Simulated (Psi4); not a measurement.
# GeClF (SMILES [F][Ge][Cl]): HF/def2-TZVP

Aim: the vertical ionisation energy of GeClF at HF/def2-TZVP, from 2 runs. 

Program for the calculation: Psi4 1.11.

3 further runs of the same task are left out: 3 set aside as unsound or not needed. Runs told in other sessions of the task aren't counted.

**1. Starting point**

The species is GeClF (3 atoms), meant as a singlet with charge 0. SMILES: `[F][Ge][Cl]`. Geometry: relaxed at PBE0-D4/def2-TZVP.

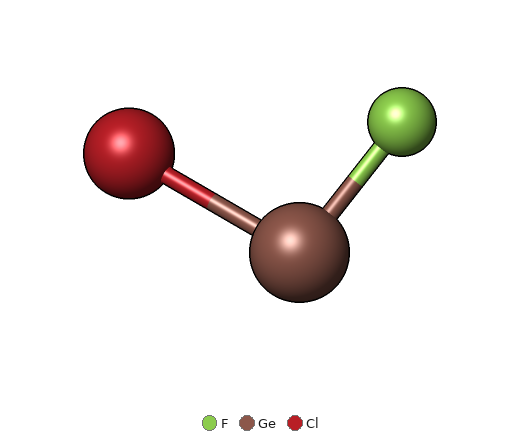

The structure, seen from a chosen angle (fluorine green, germanium brown, chlorine red).

**2. The energy at HF/def2-TZVP**

File input.dat:

```
memory 2.2 GB

molecule m {
  0 1
  F      0.110400     1.418700     0.206200
  Ge    -0.762800     0.035600    -0.410300
  Cl     0.641600    -1.519100     0.191000
  units angstrom
  symmetry c1
}

set {
  basis         def2-TZVP
  puream        true
  e_convergence 1e-09
  d_convergence 1e-08
  scf_type      pk
}

e_tot, wfn = energy("hf", return_wfn=True)
```

Started as:

```
psi4 -i input.dat -o output.dat -n 1
```

output.dat:

```text
[...]
  Running in c1 symmetry.
[...]
  Nuclear repulsion =  246.377351934708940
[...]
  Multiplicity = 1
[...]
  Nalpha       = 29
  Nbeta        = 29
[...]
    Number of basis functions: 116
[...]
   @RHF iter   1: -2633.40401721754370   -3.62557e+00   2.25201e-02 ADIIS/DIIS
[...]
   @RHF iter  12: -2634.44803396607358   -1.90994e-11   9.19322e-09 DIIS
[...]
    Orbital Energies [Eh]
    ---------------------
    Doubly Occupied:
       1A   -405.308865     2A   -104.827343     3A    -52.212797
       4A    -46.300231     5A    -46.299112     6A    -46.298389
       7A    -26.271290     8A    -10.556594     9A     -8.022962
      10A     -8.022183    11A     -8.022008    12A     -7.257042
      13A     -5.231972    14A     -5.228248    15A     -5.225534
      16A     -1.714530    17A     -1.705538    18A     -1.705385
      19A     -1.701927    20A     -1.697397    21A     -1.544300
      22A     -1.087968    23A     -0.732939    24A     -0.643662
      25A     -0.634080    26A     -0.576847    27A     -0.474125
      28A     -0.471433    29A     -0.404180
[...]
  @RHF Final Energy: -2634.44803396607358
   => Energetics <=
    Nuclear Repulsion Energy =            246.3773519347089405
    One-Electron Energy =               -4161.2930055763172277
    Two-Electron Energy =                1280.4676196755347064
    Total Energy =                      -2634.4480339660740356
[...]
 Multipole Moments:
 ------------------------------------------------------------------------------------
     Multipole            Electronic (a.u.)      Nuclear  (a.u.)        Total (a.u.)
 ------------------------------------------------------------------------------------
 L = 1.  Multiply by 2.5417464519 to convert [e a0] to [Debye]
 Dipole X            :         -5.0180501            4.0496531           -0.9683970
 Dipole Y            :          2.2669875           -2.3583850           -0.0913975
 Dipole Z            :         -0.0000000            0.0000000           -0.0000000
 Magnitude           :                                                    0.9727005
[...]
```

Wall time 5.4 s (1 thread of Intel Xeon Platinum 8488C (Sapphire Rapids), shared host); peak memory 0.56 GiB.

**3. The doublet cation at the same level**

File job.dat:

```
memory 2200 mb

molecule m {
  1 2
  F
  Ge 1 R2
  Cl 2 R3 1 A3

  R2 = 1.748003
  R3 = 2.179677
  A3 = 98.34974
  units angstrom
  symmetry c1
}

set reference uhf
set puream true
set e_convergence 1e-09
set d_convergence 1e-08
set scf_type pk
set maxiter 100

E, wfn = energy('hf/def2-TZVP', return_wfn=True)
oeprop(wfn, 'DIPOLE', 'MAYER_INDICES', 'WIBERG_LOWDIN_INDICES', title='HF')
print_variables()
```

Started as:

```
psi4 -n 1 job.dat job.out
```

job.out:

```text
[...]
  Running in c1 symmetry.
[...]
  Nuclear repulsion =  246.377398601329787
[...]
  Multiplicity = 2
[...]
  Nalpha       = 29
  Nbeta        = 28
[...]
    Number of basis functions: 116
[...]
   @UHF iter   1: -2632.96158349800771   -3.18314e+00   2.25519e-02 ADIIS/DIIS
[...]
   @UHF iter  22: -2634.07649091857093   -1.50067e-11   7.67587e-09 DIIS
[...]
   @S^2 Observed:                7.950272453E-01
[...]
    Orbital Energies [Eh]
    ---------------------
    Alpha Occupied:
       1A   -405.624256     2A   -105.117558     3A    -52.525533
       4A    -46.613396     5A    -46.612596     6A    -46.610845
       7A    -26.525978     8A    -10.842444     9A     -8.318540
      10A     -8.305785    11A     -8.305488    12A     -7.570254
      13A     -5.545217    14A     -5.542939    15A     -5.536747
      16A     -2.022585    17A     -2.017523    18A     -2.017351
      19A     -2.015096    20A     -2.010067    21A     -1.794082
      22A     -1.369782    23A     -0.996937    24A     -0.890117
      25A     -0.873428    26A     -0.852776    27A     -0.733809
      28A     -0.731258    29A     -0.724632
    Alpha Virtual:
[...]
  @UHF Final Energy: -2634.07649091857093
   => Energetics <=
    Nuclear Repulsion Energy =            246.3773986013297872
    One-Electron Energy =               -4144.6712575510537135
    Two-Electron Energy =                1264.2173680311527733
    Total Energy =                      -2634.0764909185709257
  UHF NO Occupations:
  HONO-2 :   27  A 1.9985328
  HONO-1 :   28  A 1.9800354
  HONO-0 :   29  A 1.0000000
  LUNO+0 :   30  A 0.0199646
  LUNO+1 :   31  A 0.0014672
[...]
 Multipole Moments:
 ------------------------------------------------------------------------------------
     Multipole            Electronic (a.u.)      Nuclear  (a.u.)        Total (a.u.)
 ------------------------------------------------------------------------------------
 L = 1.  Multiply by 2.5417464519 to convert [e a0] to [Debye]
 Dipole X            :         -5.4405448            4.6496097           -0.7909351
 Dipole Y            :         -1.7782306            0.5854862           -1.1927445
 Dipole Z            :         -0.0000000            0.0000000           -0.0000000
 Magnitude           :                                                    1.4311596
[...]
```

Wall time 7.5 s (1 thread of Intel Xeon Platinum 8488C (Sapphire Rapids), shared host); peak memory 0.56 GiB.

**4. Outcome**

Level: HF/def2-TZVP.

```
                                          quantity           value
                       singlet GeClF: total energy  -2634.44803 Eh
                      singlet GeClF: dipole moment          2.47 D
                        singlet GeClF: HOMO energy       -11.00 eV
                        singlet GeClF: LUMO energy         0.20 eV
                      singlet GeClF: HOMO–LUMO gap        11.20 eV
                      doublet cation: total energy  -2634.07649 Eh
doublet cation: HOMO energy (highest over α and β)       -19.39 eV
 doublet cation: LUMO energy (lowest over α and β)        -9.24 eV
                              doublet cation: ⟨S²⟩           0.795
vertical ionisation energy (to the doublet cation)       10.110 eV
```

**Reading.** The vertical ionisation energy comes to 10.11 eV (975 kJ/mol). −ε(HOMO) before ionisation, 11.00 eV, is 0.89 eV above this ionisation energy.
